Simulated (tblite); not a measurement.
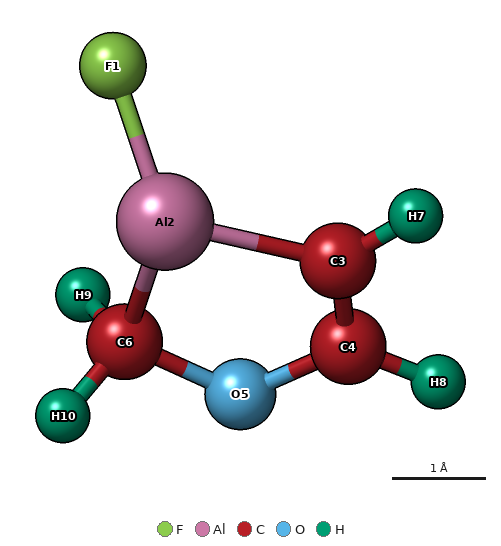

*The starting structure (ball-and-stick view, seen at a tilt; atoms are numbered from 1 in the order of the input). Sticks mark near contacts.*

# Run report: C3H4AlFO, geometry relaxation

System: C3H4AlFO, SMILES [F][Al]1[CH]=CO[CH2]1.
Method: GFN2-xTB geometry optimisation, gas phase (tblite 0.8.0).

It belongs to a series of runs on one base structure; here: ring closed by a new Al-C bond.

The input:
```
{"job": {"kind": "relax", "xc": "GFN2-xTB", "basis": "xTB"}, "charge": 0, "multiplicity": 1}
F     -1.868600     2.108300    -0.852300
Al    -0.936000     1.053400     0.242600
C      0.997800     0.917300     0.082500
C      1.360800    -0.342500     0.030800
O      0.366300    -1.331600     0.105800
C     -1.001200    -0.924100     0.144100
H      1.686400     1.746800    -0.010700
H      2.410600    -0.620200    -0.042900
H     -1.517900    -1.251100    -0.773100
H     -1.489500    -1.351700     1.050700
```

The first line tells a small driver script what to run in tblite; the rest is the geometry in Å.

Launched with:
```bash
OMP_NUM_THREADS=1 python <driver script> task.json out
```

Log:
```
step      E/eV     max force
  0    -498.50305    3.016
  1    -498.76017    2.039
  2    -498.92352    2.675
  3    -499.03701    1.156
  4    -499.16816    0.849
  5    -499.24057    1.132
  6    -499.27923    0.776
  7    -499.30468    0.398
  8    -499.32089    0.358
  9    -499.33513    0.326
 10    -499.34333    0.250
 11    -499.35112    0.301
 12    -499.36107    0.325
 13    -499.37390    0.482
 14    -499.38810    0.488
 15    -499.40008    0.296
 16    -499.40769    0.221
 17    -499.41416    0.249
 18    -499.42084    0.281
 19    -499.42539    0.216
 20    -499.42792    0.116
 21    -499.42924    0.094
 22    -499.43010    0.103
 23    -499.43095    0.086
 24    -499.43146    0.047
 25    -499.43164    0.028
 26    -499.43170    0.022
 27    -499.43174    0.020
 28    -499.43180    0.021
 29    -499.43186    0.027
 30    -499.43193    0.030
 31    -499.43199    0.028
 32    -499.43206    0.022
 33    -499.43211    0.024
 34    -499.43218    0.024
 35    -499.43224    0.024
 36    -499.43229    0.018
 37    -499.43233    0.012
 38    -499.43235    0.012
 39    -499.43237    0.013
 40    -499.43239    0.011
 41    -499.43240    0.010
 42    -499.43242    0.011
 43    -499.43244    0.017
 44    -499.43248    0.025
 45    -499.43255    0.034
 46    -499.43268    0.035
 47    -499.43283    0.037
 48    -499.43295    0.034
 49    -499.43303    0.027
 50    -499.43314    0.031
 51    -499.43326    0.034
 52    -499.43337    0.032
 53    -499.43345    0.028
 54    -499.43352    0.022
 55    -499.43361    0.026
 56    -499.43372    0.023
 57    -499.43382    0.022
 58    -499.43388    0.021
 59    -499.43393    0.024
 60    -499.43400    0.031
 61    -499.43409    0.031
 62    -499.43419    0.023
 63    -499.43421    0.018
 64    -499.43423    0.010
```

Trajectory as extended XYZ (Å, eV, eV/Å), 10 of the 65 frames kept, from step=0 to step=64:
```
10
Properties=species:S:1:pos:R:3:forces:R:3 step=0 energy=-498.50305
F    -1.8686    2.1083   -0.8523    0.8840  -1.1350   1.7150
Al   -0.9360    1.0534    0.2426   -0.7050   1.4560  -2.5460
C     0.9978    0.9173    0.0825    0.2310   2.2410   0.3410
C     1.3608   -0.3425    0.0308   -1.2670  -0.6840   0.1390
O     0.3663   -1.3316    0.1058    0.8750   0.1720  -0.0210
C    -1.0012   -0.9241    0.1441   -0.2440  -0.3260   0.6180
H     1.6864    1.7468   -0.0107    0.3050  -0.2970   0.0750
H     2.4106   -0.6202   -0.0429   -0.5700  -0.7730  -0.0910
H    -1.5179   -1.2511   -0.7731    0.1810  -0.2120   0.3710
H    -1.4895   -1.3517    1.0507    0.3090  -0.4420  -0.6000
10
Properties=species:S:1:pos:R:3:forces:R:3 step=7 energy=-499.30468
F    -1.9285    2.1147   -0.7288   -0.2830   0.0950   0.0530
Al   -0.8741    1.0680   -0.0393   -0.0800   0.1800  -0.0200
C     1.0323    1.0507    0.1323   -0.0360  -0.0050  -0.1230
C     1.2641   -0.2691    0.0582    0.2130  -0.1010  -0.0080
O     0.3766   -1.2737    0.1109   -0.1080   0.0360   0.0200
C    -1.0081   -0.9195    0.1829   -0.2350   0.0500  -0.1400
H     1.8364    1.7512    0.0103    0.2160  -0.0420   0.1190
H     2.2371   -0.7220   -0.0464    0.3940   0.0130   0.0550
H    -1.4817   -1.3279   -0.7192   -0.0850  -0.2600  -0.1460
H    -1.4452   -1.4678    1.0166    0.0030   0.0340   0.1890
10
Properties=species:S:1:pos:R:3:forces:R:3 step=14 energy=-499.38810
F    -2.0519    2.1345   -0.6475    0.1820  -0.1880   0.2250
Al   -0.8652    1.1118   -0.1014   -0.4130   0.0040  -0.2600
C     1.0464    1.0467    0.0594    0.2450  -0.1010   0.1260
C     1.2846   -0.2781    0.0551   -0.1090  -0.0020  -0.0080
O     0.3745   -1.2646    0.0853   -0.0510  -0.0230  -0.1100
C    -1.0253   -0.9027    0.1214    0.0250  -0.1570  -0.0060
H     1.9028    1.6964    0.0740    0.0370   0.1430  -0.0750
H     2.2838   -0.7095    0.0182   -0.0940  -0.0240   0.1020
H    -1.5046   -1.4474   -0.7106    0.1040   0.1140   0.0090
H    -1.4363   -1.3826    1.0235    0.0740   0.2350  -0.0050
10
Properties=species:S:1:pos:R:3:forces:R:3 step=21 energy=-499.42924
F    -2.1083    2.1137   -0.5318    0.0120  -0.0030   0.0160
Al   -0.8620    1.0926   -0.1912   -0.0190   0.0920  -0.0080
C     1.0558    1.0379    0.0476    0.0470  -0.0280   0.0170
C     1.2853   -0.2879    0.0564    0.0010  -0.0050   0.0390
O     0.3757   -1.2761    0.0299    0.0100   0.0060   0.0280
C    -1.0135   -0.9017    0.0616    0.0270   0.0080  -0.0500
H     1.9136    1.6908    0.0808   -0.0490   0.0460  -0.0320
H     2.2800   -0.7227    0.1040   -0.0040  -0.0440  -0.0030
H    -1.5062   -1.5049   -0.7105   -0.0370  -0.0410   0.0640
H    -1.4116   -1.2370    1.0306    0.0120  -0.0300  -0.0710
10
Properties=species:S:1:pos:R:3:forces:R:3 step=28 energy=-499.43180
F    -2.1137    2.1163   -0.5168    0.0100   0.0110   0.0080
Al   -0.8596    1.0983   -0.1983    0.0100   0.0070  -0.0020
C     1.0590    1.0344    0.0492   -0.0050   0.0020  -0.0060
C     1.2887   -0.2914    0.0621    0.0000   0.0110   0.0010
O     0.3770   -1.2772    0.0284    0.0060   0.0120   0.0090
C    -1.0108   -0.8994    0.0487    0.0050  -0.0040  -0.0050
H     1.9063    1.7013    0.0737   -0.0140  -0.0100  -0.0050
H     2.2805   -0.7334    0.1140   -0.0040  -0.0030  -0.0010
H    -1.5102   -1.5201   -0.7035    0.0030  -0.0170  -0.0120
H    -1.4082   -1.2240    1.0201   -0.0120  -0.0070   0.0120
10
Properties=species:S:1:pos:R:3:forces:R:3 step=36 energy=-499.43229
F    -2.1035    2.1321   -0.5027   -0.0140   0.0120  -0.0010
Al   -0.8613    1.0960   -0.2013    0.0030  -0.0120   0.0030
C     1.0562    1.0350    0.0428   -0.0010  -0.0010   0.0020
C     1.2875   -0.2901    0.0645    0.0070  -0.0010   0.0000
O     0.3773   -1.2770    0.0380    0.0040  -0.0030   0.0070
C    -1.0121   -0.9042    0.0449    0.0100   0.0070  -0.0050
H     1.9016    1.7036    0.0652    0.0010  -0.0010  -0.0100
H     2.2791   -0.7322    0.1172    0.0070   0.0010   0.0060
H    -1.4996   -1.5352   -0.7071   -0.0100   0.0070  -0.0030
H    -1.4163   -1.2233    1.0160   -0.0070  -0.0090   0.0000
10
Properties=species:S:1:pos:R:3:forces:R:3 step=43 energy=-499.43244
F    -2.1017    2.1379   -0.4986   -0.0030  -0.0070   0.0020
Al   -0.8633    1.0951   -0.2010    0.0090  -0.0050   0.0090
C     1.0551    1.0345    0.0407    0.0030  -0.0030  -0.0100
C     1.2884   -0.2901    0.0663   -0.0020  -0.0030   0.0030
O     0.3788   -1.2783    0.0439   -0.0090   0.0050   0.0040
C    -1.0109   -0.9061    0.0456   -0.0060   0.0150  -0.0050
H     1.9004    1.7033    0.0573   -0.0010   0.0020  -0.0030
H     2.2808   -0.7303    0.1203   -0.0020   0.0000   0.0050
H    -1.4977   -1.5333   -0.7105    0.0070   0.0010  -0.0030
H    -1.4211   -1.2280    1.0133    0.0040  -0.0050  -0.0010
10
Properties=species:S:1:pos:R:3:forces:R:3 step=50 energy=-499.43314
F    -2.1049    2.1458   -0.4587    0.0070  -0.0220   0.0100
Al   -0.8640    1.0972   -0.1899   -0.0100   0.0030  -0.0100
C     1.0590    1.0331    0.0012    0.0040   0.0120  -0.0040
C     1.2887   -0.2894    0.0805    0.0030   0.0040  -0.0040
O     0.3778   -1.2761    0.0816    0.0080  -0.0040   0.0140
C    -1.0122   -0.9049    0.0477   -0.0040  -0.0240   0.0130
H     1.9039    1.7018    0.0015    0.0110   0.0070   0.0090
H     2.2797   -0.7287    0.1615    0.0010  -0.0040  -0.0120
H    -1.4722   -1.5138   -0.7406   -0.0030   0.0080  -0.0020
H    -1.4469   -1.2605    0.9927   -0.0170   0.0210  -0.0150
10
Properties=species:S:1:pos:R:3:forces:R:3 step=57 energy=-499.43382
F    -2.1128    2.1411   -0.4043   -0.0200   0.0070  -0.0070
Al   -0.8608    1.0956   -0.1900    0.0130   0.0030   0.0140
C     1.0660    1.0317   -0.0411   -0.0020   0.0030   0.0150
C     1.2904   -0.2872    0.0944   -0.0060  -0.0090  -0.0090
O     0.3772   -1.2725    0.1262   -0.0040   0.0000   0.0220
C    -1.0125   -0.9049    0.0457    0.0060   0.0050  -0.0110
H     1.9120    1.7000   -0.0481   -0.0020  -0.0090  -0.0080
H     2.2795   -0.7262    0.1975   -0.0030  -0.0020  -0.0070
H    -1.4440   -1.5001   -0.7689    0.0080  -0.0050  -0.0090
H    -1.4861   -1.2731    0.9659    0.0100   0.0060   0.0010
10
Properties=species:S:1:pos:R:3:forces:R:3 step=64 energy=-499.43423
F    -2.1215    2.1377   -0.3811   -0.0020   0.0030  -0.0010
Al   -0.8600    1.0995   -0.1820    0.0020  -0.0070   0.0050
C     1.0683    1.0298   -0.0549   -0.0020  -0.0030  -0.0030
C     1.2900   -0.2875    0.1018    0.0010   0.0050   0.0090
O     0.3755   -1.2698    0.1593   -0.0030   0.0090   0.0000
C    -1.0117   -0.9025    0.0456    0.0010   0.0000  -0.0040
H     1.9167    1.6944   -0.0805   -0.0010  -0.0050  -0.0010
H     2.2788   -0.7263    0.2072    0.0020  -0.0020  -0.0020
H    -1.4194   -1.4903   -0.7872   -0.0020   0.0000   0.0020
H    -1.5079   -1.2804    0.9493    0.0040   0.0000  -0.0040
```

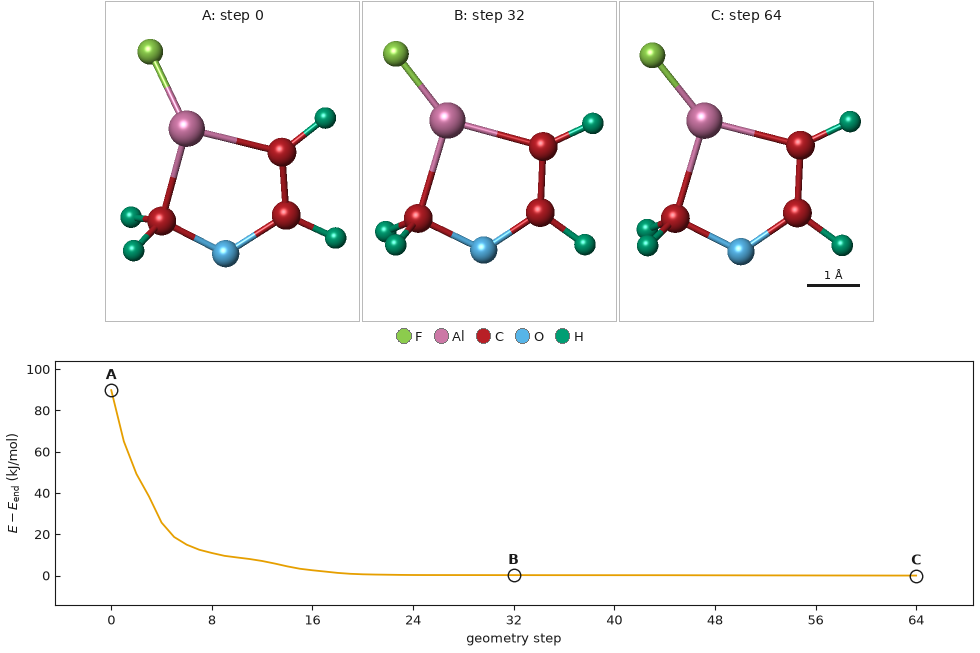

*Frames of the relaxation (ball-and-stick view, seen on its broad side) above the curves, on which the letters mark them (steps are counted from 0).*

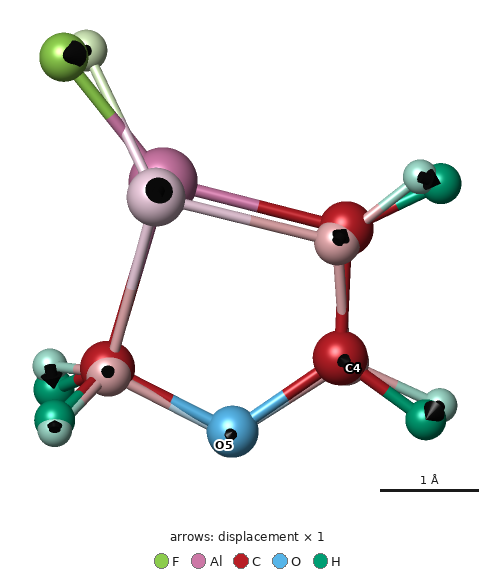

*Start (faint) and end (solid) with the displacements as black arrows, at true length (ball-and-stick view, seen on its broad side). The two geometries are laid on each other by the best rigid fit.*

The largest move after the best rigid fit is that of F1, 0.54 Å. By element the largest moves are F 0.54 Å, Al 0.43 Å, H 0.29 Å, C 0.20 Å, O 0.08 Å. Among the contacts that change: F1–Al2 1.784 → 1.646 Å, C4–O5 1.405 → 1.343 Å, Al2–C6 1.981 → 2.021 Å, C3–C4 1.312 → 1.345 Å. Among the angles that change: F1–Al2–C3 120.7° → 142.7°, Al2–C3–H7 125.9° → 139.6°, O5–C4–H8 120.5° → 108.7°. After 64 geometry steps the energy has fallen by 89.8 kJ/mol. The largest force component goes from 2.5 to 0.009 eV/Å. (Atoms are counted from 1 in the order of the input.)

Key numbers:

| quantity | value |
| --- | --- |
| outcome | converged |
| total energy | −499.4342 eV |
| hardware | 1 CPU thread, shared host |
| peak memory | 0.18 GiB |

Cost: the GFN2-xTB geometry optimisation behind this (10 atoms in its input) needed 0.36 s on one thread of Arm Neoverse V1. The machine was shared, so the time is rough.
